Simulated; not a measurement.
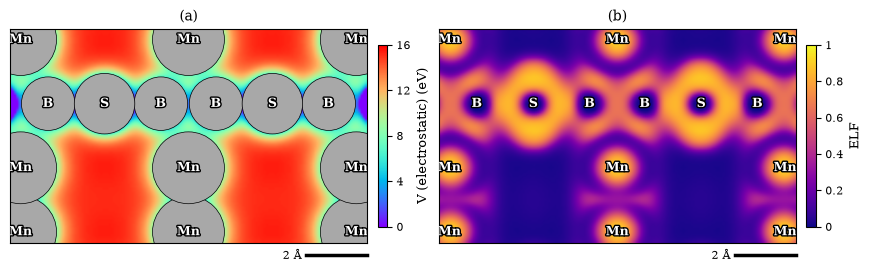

The picture shows: Mn₂B₂S. (a) electrostatic potential (local pseudopotential plus Hartree) felt by an electron; (b) ELF on the (110) plane of the conventional cell. Grey discs cover the atomic cores in the potential map.

Space group P6/mmm; a structure generated by program, which may or may not match a known phase; the SCF solution may not be the lowest one; the program warned that another magnetic order may lie lower; spin-polarised.

All numbers below come from DFT PBE, scalar-relativistic, plane waves, PAW.

Core electrons are frozen (PAW), and the valence fields are smoothed inside the atomic spheres.

> What do the fields say about this system?

The section cuts through Mn, B and S sites. B–B (1.82 Å): the ELF peaks at about 0.65 between the atoms. B–S (1.86 Å): the ELF peaks at about 0.85 between the atoms. Mn–Mn (2.11 Å): the ELF is about 0.30 at the midpoint. Mn–B (2.30 Å): the ELF peaks at about 0.70 in the valence shell of B, 0.8 Å from its nucleus, and is about 0.30 at the midpoint. The ELF also peaks beside S, away from the bonds: lone-pair regions. The features right at Mn lie inside the PAW spheres, where the map follows smoothed inner orbitals and isn't to be read closely. Outside the cores the potential energy rises away from the atoms and is highest about 2.1 Å from the nearest atoms; its zero is arbitrary.

Cost: the PBE cell relaxation behind this (5 atoms in its input) took 2.9 min on one thread of AMD EPYC 7R43 (Zen 3), with a peak memory of 0.6 GiB. Command: `dft run input.yaml --threads 1 --pin off --max-ram 2560MiB --backend cpu --events-out ev --progress --plain --runs-dir out`. The host was shared with other jobs. The program was a development build.
